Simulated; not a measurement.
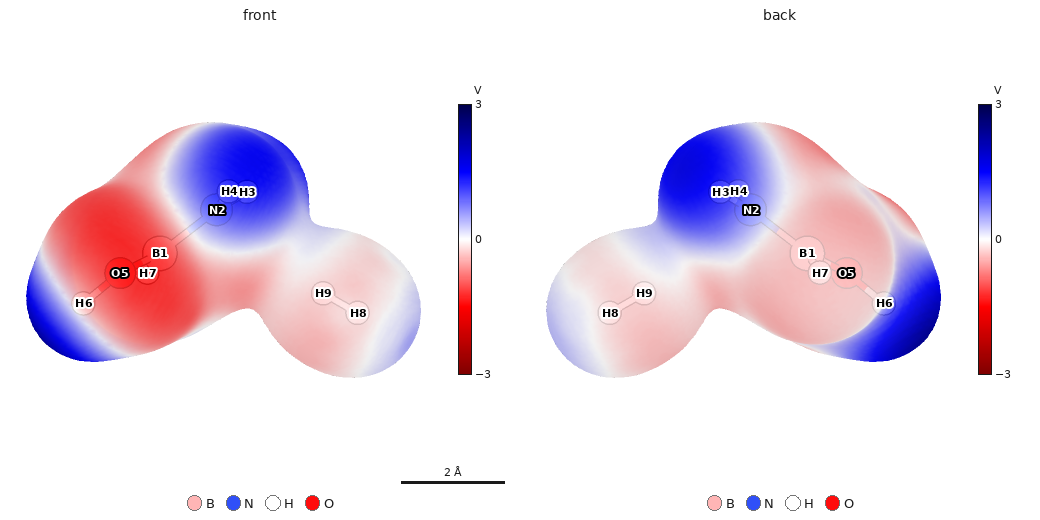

BH$_{4}$NO···H$_{2}$. The molecular electrostatic potential painted on the density surface at 0.002 e/bohr³, seen from the front and from behind; red is negative and blue positive.

Theory: RKS PBE-D4/def2-SVP.

Input

```
crystal:
  periodic: [false, false, false]
  atoms:
    - { symbol: B, position_ang: [0.074058, -0.323328, 0.368764] }
    - { symbol: "N", position_ang: [-0.010482, -0.264949, 1.844503] }
    - { symbol: H, position_ang: [-0.88146, -0.429356, 2.342935] }
    - { symbol: H, position_ang: [0.821474, -0.212271, 2.43195] }
    - { symbol: O, position_ang: [1.312156, -0.256419, -0.214873] }
    - { symbol: H, position_ang: [1.252587, -0.297292, -1.182962] }
    - { symbol: H, position_ang: [-0.955227, -0.465784, -0.270265] }
    - { symbol: H, position_ang: [-0.050532, 2.072046, 0.2323] }
    - { symbol: H, position_ang: [-0.190875, 1.780953, 0.878148] }
basis:
  gaussian: { orbitals: def2-SVP }
hamiltonian:
  xc: pbe
  dispersion: d4
relax:
  f_tol: 0.03
  max_steps: 50
output:
  orbitals: {}
```

Command:

```sh
dft run input.yaml --threads 2 --pin off --max-ram 3072MiB --backend cpu --events-out ev --progress --plain --runs-dir out
```

The fields are those of the run's last geometry, not of the input's.

**Describe the electrostatic potential map.**

The most negative region (about −1.4 V) lies over O5, the most positive (about +2.3 V) over H6. O5 is a likely acceptor of a hydrogen bond.

Run time: the PBE-D4/def2-SVP relaxation behind this (9 atoms in its input) needed 17 s of wall time on 2 threads of Arm Neoverse V1, with a peak memory of 0.14 GiB. The host was shared, so the time is rough. The program was a development build.
